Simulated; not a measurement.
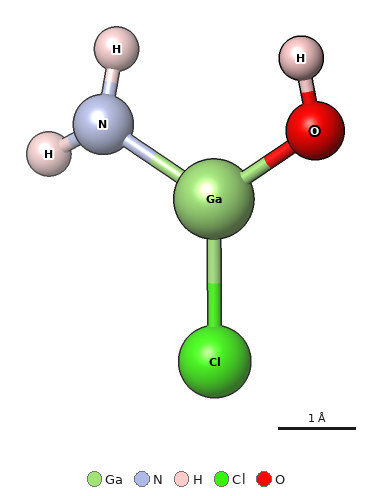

**Figure 1.** The structure as given in the input (ball-and-stick view, seen at a tilt). Sticks mark near contacts.

## Run report: GaNH₃ClO, molecular dynamics (part 1 of 3)

The run: molecular dynamics of GaNH₃ClO. Method and program: RKS B3LYP/def2-SVP.

It belongs to a series of runs on one base structure; here: dynamics from the last frame of an earlier run.

### Input
```yaml
crystal:
  periodic: [false, false, false]
  atoms:
    - { symbol: Ga, position_ang: [0.028189, -0.066593, -0.011403] }
    - { symbol: "N", position_ang: [-0.048352, -0.10369, 1.826182] }
    - { symbol: H, position_ang: [-0.863479, -0.56281, 2.217058] }
    - { symbol: H, position_ang: [0.779842, -0.161485, 2.400615] }
    - { symbol: Cl, position_ang: [1.940215, 0.21302, -0.973493] }
    - { symbol: O, position_ang: [-1.432386, -0.424805, -0.838892] }
    - { symbol: H, position_ang: [-2.216899, -0.483263, -0.258267] }
basis:
  gaussian: { orbitals: def2-SVP }
hamiltonian:
  xc: b3lyp
md:
  timestep: 0.5
  n_steps: 150
  ensemble: nve
  temperature: 300.0
  initial_velocities: maxwell_boltzmann
  seed: 220649
  masses: [{ species: H, mass: 3.016 }]
```

Run as:
```bash
dft run input.yaml --threads 1 --pin off --max-ram 2048MiB --backend cpu --events-out ev --progress --plain --runs-dir out
```

### Output
```
Engine: dft, x86_64-unknown-linux-gnu
Functional definition: B3LYP
  parameter a0 = 0.2
  parameter ax = 0.72
  parameter ac = 0.81
  exchange = (1 - a0 - ax)*slater_x + ax*b88_x + a0*exact_x
  correlation = (1 - ac)*vwn_rpa_c + ac*lyp_c
965 factors; integrals over basis functions are off by at most 2.8e-4 eV
mean field evaluation 1: about -68465.6965 eV, gradient 8.0e1 eV
mean field evaluation 2: about -68437.7570 eV, gradient 1.4e2 eV
mean field evaluation 4: about -68477.4227 eV, gradient 5.1e0 eV
mean field evaluation 8: about -68477.4945 eV, gradient 5.6e-1 eV
mean field evaluation 16: about -68477.4952 eV, gradient 7.9e-6 eV
mean field -68477.49516305 eV, -2516.5015315288 hartree, gradient 8.1e-6 eV, S^2 0.000000; 0 other end points of the search recorded, 0 dependent functions left out
the calculation of the forces begins
reference -68477.49539394 eV, -2516.5015400139 hartree; 33, 33 occupied and 60, 60 virtual orbitals, 965 factors
md step     0: t =     0.00 fs  T =   300.0 K  F+E_penalty+E_count = -68477.49516305 eV  E_kin = 0.193890 eV  conserved = -68477.30127305 eV  (28 SCF iters)
these checks for a lower state are left out or cut short: starts, cluster_reference, orbital_swaps, neighbouring_geometries, increment
965 factors; integrals over basis functions are off by at most 2.8e-4 eV
mean field -68477.50504084 eV, -2516.5018945308 hartree, gradient 8.7e-5 eV, S^2 0.000000; 0 other end points of the search recorded, 0 dependent functions left out
the calculation of the forces begins
reference -68477.50527162 eV, -2516.5019030118 hartree; 33, 33 occupied and 60, 60 virtual orbitals, 965 factors
md step     1: t =     0.50 fs  T =   315.2 K  F+E_penalty+E_count = -68477.50504084 eV  E_kin = 0.203690 eV  conserved = -68477.30135051 eV  (28 SCF iters)
[... from here on the SCF iterations and repeated set-up lines of each step are left out, up to the last step ...]
md step     2: t =     1.00 fs  T =   322.3 K  F+E_penalty+E_count = -68477.50969110 eV  E_kin = 0.208321 eV  conserved = -68477.30136969 eV  (28 SCF iters)
md step     3: t =     1.50 fs  T =   321.1 K  F+E_penalty+E_count = -68477.50887197 eV  E_kin = 0.207551 eV  conserved = -68477.30132096 eV  (28 SCF iters)
md step     4: t =     2.00 fs  T =   312.9 K  F+E_penalty+E_count = -68477.50341365 eV  E_kin = 0.202206 eV  conserved = -68477.30120740 eV  (28 SCF iters)
md step     5: t =     2.50 fs  T =   300.3 K  F+E_penalty+E_count = -68477.49515670 eV  E_kin = 0.194109 eV  conserved = -68477.30104757 eV  (28 SCF iters)
md step     6: t =     3.00 fs  T =   287.4 K  F+E_penalty+E_count = -68477.48664122 eV  E_kin = 0.185764 eV  conserved = -68477.30087723 eV  (28 SCF iters)
md step     7: t =     3.50 fs  T =   278.2 K  F+E_penalty+E_count = -68477.48055198 eV  E_kin = 0.179813 eV  conserved = -68477.30073940 eV  (25 SCF iters)
md step     8: t =     4.00 fs  T =   276.0 K  F+E_penalty+E_count = -68477.47904655 eV  E_kin = 0.178374 eV  conserved = -68477.30067263 eV  (25 SCF iters)
md step     9: t =     4.50 fs  T =   282.3 K  F+E_penalty+E_count = -68477.48316450 eV  E_kin = 0.182468 eV  conserved = -68477.30069623 eV  (25 SCF iters)
md step    10: t =     5.00 fs  T =   296.7 K  F+E_penalty+E_count = -68477.49253254 eV  E_kin = 0.191730 eV  conserved = -68477.30080293 eV  (25 SCF iters)
md step    11: t =     5.50 fs  T =   316.4 K  F+E_penalty+E_count = -68477.50547513 eV  E_kin = 0.204513 eV  conserved = -68477.30096195 eV  (25 SCF iters)
md step    12: t =     6.00 fs  T =   337.8 K  F+E_penalty+E_count = -68477.51948110 eV  E_kin = 0.218349 eV  conserved = -68477.30113164 eV  (28 SCF iters)
md step    13: t =     6.50 fs  T =   356.8 K  F+E_penalty+E_count = -68477.53184316 eV  E_kin = 0.230569 eV  conserved = -68477.30127398 eV  (28 SCF iters)
md step    14: t =     7.00 fs  T =   369.6 K  F+E_penalty+E_count = -68477.54025463 eV  E_kin = 0.238891 eV  conserved = -68477.30136404 eV  (28 SCF iters)
md step    15: t =     7.50 fs  T =   374.2 K  F+E_penalty+E_count = -68477.54321254 eV  E_kin = 0.241820 eV  conserved = -68477.30139257 eV  (28 SCF iters)
md step    16: t =     8.00 fs  T =   369.5 K  F+E_penalty+E_count = -68477.54017989 eV  E_kin = 0.238817 eV  conserved = -68477.30136333 eV  (28 SCF iters)
md step    17: t =     8.50 fs  T =   356.3 K  F+E_penalty+E_count = -68477.53154377 eV  E_kin = 0.230256 eV  conserved = -68477.30128796 eV  (28 SCF iters)
md step    18: t =     9.00 fs  T =   336.2 K  F+E_penalty+E_count = -68477.51844254 eV  E_kin = 0.217261 eV  conserved = -68477.30118152 eV  (28 SCF iters)
md step    19: t =     9.50 fs  T =   311.7 K  F+E_penalty+E_count = -68477.50252917 eV  E_kin = 0.201469 eV  conserved = -68477.30105987 eV  (28 SCF iters)
md step    20: t =    10.00 fs  T =   285.9 K  F+E_penalty+E_count = -68477.48571425 eV  E_kin = 0.184775 eV  conserved = -68477.30093902 eV  (29 SCF iters)
md step    21: t =    10.50 fs  T =   261.6 K  F+E_penalty+E_count = -68477.46990763 eV  E_kin = 0.169074 eV  conserved = -68477.30083381 eV  (25 SCF iters)
md step    22: t =    11.00 fs  T =   241.4 K  F+E_penalty+E_count = -68477.45677369 eV  E_kin = 0.156016 eV  conserved = -68477.30075782 eV  (26 SCF iters)
md step    23: t =    11.50 fs  T =   227.1 K  F+E_penalty+E_count = -68477.44751223 eV  E_kin = 0.146791 eV  conserved = -68477.30072163 eV  (25 SCF iters)
md step    24: t =    12.00 fs  T =   219.6 K  F+E_penalty+E_count = -68477.44268973 eV  E_kin = 0.141959 eV  conserved = -68477.30073111 eV  (25 SCF iters)
md step    25: t =    12.50 fs  T =   218.7 K  F+E_penalty+E_count = -68477.44214766 eV  E_kin = 0.141362 eV  conserved = -68477.30078598 eV  (25 SCF iters)
md step    26: t =    13.00 fs  T =   223.0 K  F+E_penalty+E_count = -68477.44501077 eV  E_kin = 0.144132 eV  conserved = -68477.30087909 eV  (25 SCF iters)
md step    27: t =    13.50 fs  T =   230.2 K  F+E_penalty+E_count = -68477.44980554 eV  E_kin = 0.148809 eV  conserved = -68477.30099689 eV  (25 SCF iters)
md step    28: t =    14.00 fs  T =   237.6 K  F+E_penalty+E_count = -68477.45468103 eV  E_kin = 0.153561 eV  conserved = -68477.30112028 eV  (25 SCF iters)
md step    29: t =    14.50 fs  T =   242.1 K  F+E_penalty+E_count = -68477.45771161 eV  E_kin = 0.156484 eV  conserved = -68477.30122769 eV  (28 SCF iters)
md step    30: t =    15.00 fs  T =   241.3 K  F+E_penalty+E_count = -68477.45724265 eV  E_kin = 0.155946 eV  conserved = -68477.30129715 eV  (28 SCF iters)
md step    31: t =    15.50 fs  T =   233.5 K  F+E_penalty+E_count = -68477.45223410 eV  E_kin = 0.150923 eV  conserved = -68477.30131072 eV  (28 SCF iters)
md step    32: t =    16.00 fs  T =   218.6 K  F+E_penalty+E_count = -68477.44253723 eV  E_kin = 0.141278 eV  conserved = -68477.30125888 eV  (28 SCF iters)
md step    33: t =    16.50 fs  T =   197.9 K  F+E_penalty+E_count = -68477.42903174 eV  E_kin = 0.127886 eV  conserved = -68477.30114542 eV  (28 SCF iters)
md step    34: t =    17.00 fs  T =   174.2 K  F+E_penalty+E_count = -68477.41355162 eV  E_kin = 0.112561 eV  conserved = -68477.30099034 eV  (25 SCF iters)
md step    35: t =    17.50 fs  T =   151.2 K  F+E_penalty+E_count = -68477.39856314 eV  E_kin = 0.097735 eV  conserved = -68477.30082766 eV  (25 SCF iters)
md step    36: t =    18.00 fs  T =   133.0 K  F+E_penalty+E_count = -68477.38663168 eV  E_kin = 0.085935 eV  conserved = -68477.30069656 eV  (25 SCF iters)
md step    37: t =    18.50 fs  T =   122.5 K  F+E_penalty+E_count = -68477.37980938 eV  E_kin = 0.079178 eV  conserved = -68477.30063120 eV  (24 SCF iters)
md step    38: t =    19.00 fs  T =   121.4 K  F+E_penalty+E_count = -68477.37912477 eV  E_kin = 0.078479 eV  conserved = -68477.30064553 eV  (25 SCF iters)
md step    39: t =    19.50 fs  T =   129.4 K  F+E_penalty+E_count = -68477.38436048 eV  E_kin = 0.083630 eV  conserved = -68477.30073085 eV  (25 SCF iters)
md step    40: t =    20.00 fs  T =   144.4 K  F+E_penalty+E_count = -68477.39418190 eV  E_kin = 0.093322 eV  conserved = -68477.30085972 eV  (26 SCF iters)
md step    41: t =    20.50 fs  T =   163.3 K  F+E_penalty+E_count = -68477.40655346 eV  E_kin = 0.105556 eV  conserved = -68477.30099726 eV  (25 SCF iters)
md step    42: t =    21.00 fs  T =   182.8 K  F+E_penalty+E_count = -68477.41927550 eV  E_kin = 0.118163 eV  conserved = -68477.30111294 eV  (25 SCF iters)
md step    43: t =    21.50 fs  T =   200.0 K  F+E_penalty+E_count = -68477.43046284 eV  E_kin = 0.129275 eV  conserved = -68477.30118807 eV  (29 SCF iters)
md step    44: t =    22.00 fs  T =   213.0 K  F+E_penalty+E_count = -68477.43884991 eV  E_kin = 0.137633 eV  conserved = -68477.30121694 eV  (28 SCF iters)
md step    45: t =    22.50 fs  T =   220.8 K  F+E_penalty+E_count = -68477.44389704 eV  E_kin = 0.142693 eV  conserved = -68477.30120370 eV  (28 SCF iters)
md step    46: t =    23.00 fs  T =   223.7 K  F+E_penalty+E_count = -68477.44574027 eV  E_kin = 0.144582 eV  conserved = -68477.30115790 eV  (28 SCF iters)
md step    47: t =    23.50 fs  T =   222.7 K  F+E_penalty+E_count = -68477.44505166 eV  E_kin = 0.143961 eV  conserved = -68477.30109020 eV  (25 SCF iters)
md step    48: t =    24.00 fs  T =   219.5 K  F+E_penalty+E_count = -68477.44287063 eV  E_kin = 0.141859 eV  conserved = -68477.30101178 eV  (25 SCF iters)
md step    49: t =    24.50 fs  T =   215.8 K  F+E_penalty+E_count = -68477.44043257 eV  E_kin = 0.139502 eV  conserved = -68477.30093104 eV  (25 SCF iters)
md step    50: t =    25.00 fs  T =   213.8 K  F+E_penalty+E_count = -68477.43901387 eV  E_kin = 0.138156 eV  conserved = -68477.30085760 eV  (25 SCF iters)
md step    51: t =    25.50 fs  T =   215.0 K  F+E_penalty+E_count = -68477.43977658 eV  E_kin = 0.138976 eV  conserved = -68477.30080070 eV  (25 SCF iters)
md step    52: t =    26.00 fs  T =   221.0 K  F+E_penalty+E_count = -68477.44361676 eV  E_kin = 0.142847 eV  conserved = -68477.30076938 eV  (25 SCF iters)
md step    53: t =    26.50 fs  T =   232.5 K  F+E_penalty+E_count = -68477.45102006 eV  E_kin = 0.150249 eV  conserved = -68477.30077126 eV  (25 SCF iters)
md step    54: t =    27.00 fs  T =   249.3 K  F+E_penalty+E_count = -68477.46194497 eV  E_kin = 0.161135 eV  conserved = -68477.30081033 eV  (25 SCF iters)
md step    55: t =    27.50 fs  T =   270.6 K  F+E_penalty+E_count = -68477.47576437 eV  E_kin = 0.174879 eV  conserved = -68477.30088556 eV  (25 SCF iters)
md step    56: t =    28.00 fs  T =   294.5 K  F+E_penalty+E_count = -68477.49129267 eV  E_kin = 0.190304 eV  conserved = -68477.30098874 eV  (25 SCF iters)
md step    57: t =    28.50 fs  T =   318.4 K  F+E_penalty+E_count = -68477.50691947 eV  E_kin = 0.205814 eV  conserved = -68477.30110535 eV  (28 SCF iters)
md step    58: t =    29.00 fs  T =   339.8 K  F+E_penalty+E_count = -68477.52084554 eV  E_kin = 0.219631 eV  conserved = -68477.30121504 eV  (28 SCF iters)
md step    59: t =    29.50 fs  T =   356.0 K  F+E_penalty+E_count = -68477.53140042 eV  E_kin = 0.230105 eV  conserved = -68477.30129586 eV  (28 SCF iters)
md step    60: t =    30.00 fs  T =   365.2 K  F+E_penalty+E_count = -68477.53738839 eV  E_kin = 0.236061 eV  conserved = -68477.30132781 eV  (28 SCF iters)
md step    61: t =    30.50 fs  T =   366.9 K  F+E_penalty+E_count = -68477.53839408 eV  E_kin = 0.237096 eV  conserved = -68477.30129850 eV  (28 SCF iters)
md step    62: t =    31.00 fs  T =   361.7 K  F+E_penalty+E_count = -68477.53495949 eV  E_kin = 0.233750 eV  conserved = -68477.30120942 eV  (28 SCF iters)
md step    63: t =    31.50 fs  T =   352.0 K  F+E_penalty+E_count = -68477.52854745 eV  E_kin = 0.227469 eV  conserved = -68477.30107864 eV  (28 SCF iters)
md step    64: t =    32.00 fs  T =   340.9 K  F+E_penalty+E_count = -68477.52124974 eV  E_kin = 0.220311 eV  conserved = -68477.30093891 eV  (28 SCF iters)
md step    65: t =    32.50 fs  T =   331.8 K  F+E_penalty+E_count = -68477.51527646 eV  E_kin = 0.214448 eV  conserved = -68477.30082886 eV  (29 SCF iters)
md step    66: t =    33.00 fs  T =   327.4 K  F+E_penalty+E_count = -68477.51236153 eV  E_kin = 0.211582 eV  conserved = -68477.30077993 eV  (25 SCF iters)
md step    67: t =    33.50 fs  T =   328.8 K  F+E_penalty+E_count = -68477.51328230 eV  E_kin = 0.212478 eV  conserved = -68477.30080454 eV  (25 SCF iters)
md step    68: t =    34.00 fs  T =   335.4 K  F+E_penalty+E_count = -68477.51766973 eV  E_kin = 0.216778 eV  conserved = -68477.30089160 eV  (25 SCF iters)
md step    69: t =    34.50 fs  T =   345.3 K  F+E_penalty+E_count = -68477.52417432 eV  E_kin = 0.223162 eV  conserved = -68477.30101225 eV  (28 SCF iters)
md step    70: t =    35.00 fs  T =   355.5 K  F+E_penalty+E_count = -68477.53090641 eV  E_kin = 0.229775 eV  conserved = -68477.30113121 eV  (28 SCF iters)
md step    71: t =    35.50 fs  T =   363.2 K  F+E_penalty+E_count = -68477.53597397 eV  E_kin = 0.234754 eV  conserved = -68477.30122010 eV  (28 SCF iters)
md step    72: t =    36.00 fs  T =   366.2 K  F+E_penalty+E_count = -68477.53793034 eV  E_kin = 0.236667 eV  conserved = -68477.30126366 eV  (28 SCF iters)
md step    73: t =    36.50 fs  T =   363.2 K  F+E_penalty+E_count = -68477.53602404 eV  E_kin = 0.234763 eV  conserved = -68477.30126072 eV  (28 SCF iters)
md step    74: t =    37.00 fs  T =   354.3 K  F+E_penalty+E_count = -68477.53023406 eV  E_kin = 0.229014 eV  conserved = -68477.30121976 eV  (28 SCF iters)
md step    75: t =    37.50 fs  T =   340.4 K  F+E_penalty+E_count = -68477.52114779 eV  E_kin = 0.219993 eV  conserved = -68477.30115452 eV  (28 SCF iters)
md step    76: t =    38.00 fs  T =   322.9 K  F+E_penalty+E_count = -68477.50975811 eV  E_kin = 0.208680 eV  conserved = -68477.30107839 eV  (28 SCF iters)
md step    77: t =    38.50 fs  T =   303.7 K  F+E_penalty+E_count = -68477.49725159 eV  E_kin = 0.196249 eV  conserved = -68477.30100250 eV  (28 SCF iters)
md step    78: t =    39.00 fs  T =   284.5 K  F+E_penalty+E_count = -68477.48482670 eV  E_kin = 0.183891 eV  conserved = -68477.30093543 eV  (24 SCF iters)
md step    79: t =    39.50 fs  T =   267.2 K  F+E_penalty+E_count = -68477.47355389 eV  E_kin = 0.172671 eV  conserved = -68477.30088291 eV  (25 SCF iters)
md step    80: t =    40.00 fs  T =   252.9 K  F+E_penalty+E_count = -68477.46427541 eV  E_kin = 0.163426 eV  conserved = -68477.30084926 eV  (25 SCF iters)
md step    81: t =    40.50 fs  T =   242.4 K  F+E_penalty+E_count = -68477.45753125 eV  E_kin = 0.156693 eV  conserved = -68477.30083783 eV  (25 SCF iters)
md step    82: t =    41.00 fs  T =   236.2 K  F+E_penalty+E_count = -68477.45350465 eV  E_kin = 0.152654 eV  conserved = -68477.30085092 eV  (25 SCF iters)
md step    83: t =    41.50 fs  T =   233.8 K  F+E_penalty+E_count = -68477.45198841 eV  E_kin = 0.151099 eV  conserved = -68477.30088900 eV  (25 SCF iters)
md step    84: t =    42.00 fs  T =   234.3 K  F+E_penalty+E_count = -68477.45238464 eV  E_kin = 0.151435 eV  conserved = -68477.30094947 eV  (25 SCF iters)
md step    85: t =    42.50 fs  T =   236.3 K  F+E_penalty+E_count = -68477.45375660 eV  E_kin = 0.152732 eV  conserved = -68477.30102476 eV  (25 SCF iters)
md step    86: t =    43.00 fs  T =   238.0 K  F+E_penalty+E_count = -68477.45495338 eV  E_kin = 0.153851 eV  conserved = -68477.30110247 eV  (25 SCF iters)
md step    87: t =    43.50 fs  T =   237.7 K  F+E_penalty+E_count = -68477.45481269 eV  E_kin = 0.153647 eV  conserved = -68477.30116563 eV  (27 SCF iters)
md step    88: t =    44.00 fs  T =   234.0 K  F+E_penalty+E_count = -68477.45242822 eV  E_kin = 0.151233 eV  conserved = -68477.30119561 eV  (31 SCF iters)
md step    89: t =    44.50 fs  T =   226.3 K  F+E_penalty+E_count = -68477.44743383 eV  E_kin = 0.146256 eV  conserved = -68477.30117737 eV  (31 SCF iters)
md step    90: t =    45.00 fs  T =   215.3 K  F+E_penalty+E_count = -68477.44022335 eV  E_kin = 0.139117 eV  conserved = -68477.30110615 eV  (31 SCF iters)
```

Cost: the B3LYP/def2-SVP dynamics run behind this (7 atoms in its input) took 5.5 min on one thread of Intel Xeon 6975P-C (Granite Rapids), with a peak memory of 0.22 GiB. The host was shared, so the time is rough. The program was a development build.
